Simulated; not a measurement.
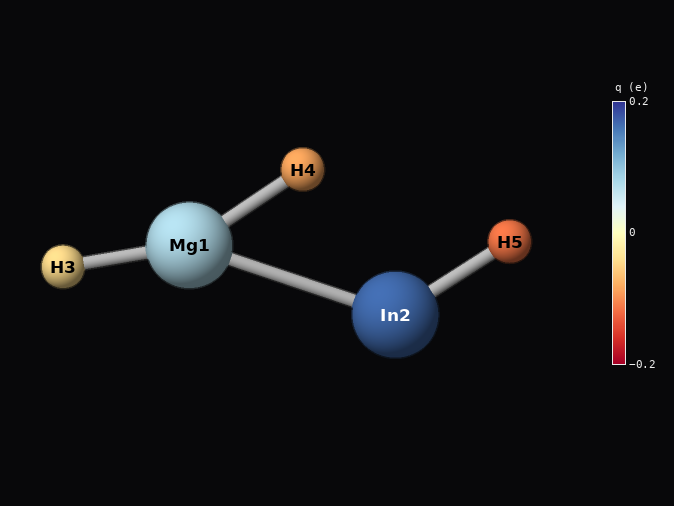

Atoms are coloured by their Mulliken charges. The computed structure is the end point of a PBE-D4/def2-SVP optimisation. No frequency run is at hand to confirm it as a minimum. Level of theory: RKS PBE-D4/def2-SVP, core potentials on In.

List the Mulliken charges.

```
atom  value (e)
 Mg1       0.07
 In2       0.17
  H3      −0.04
  H4      −0.08
  H5      −0.11
```

Mulliken values depend strongly on the basis set and can even reverse the polarity of a bond.

Timing: the run behind this (5 atoms in its input) took 15 s of wall time on 2 threads of Intel Xeon 6975P-C. The host was shared, so the time is rough. The program was a development build.
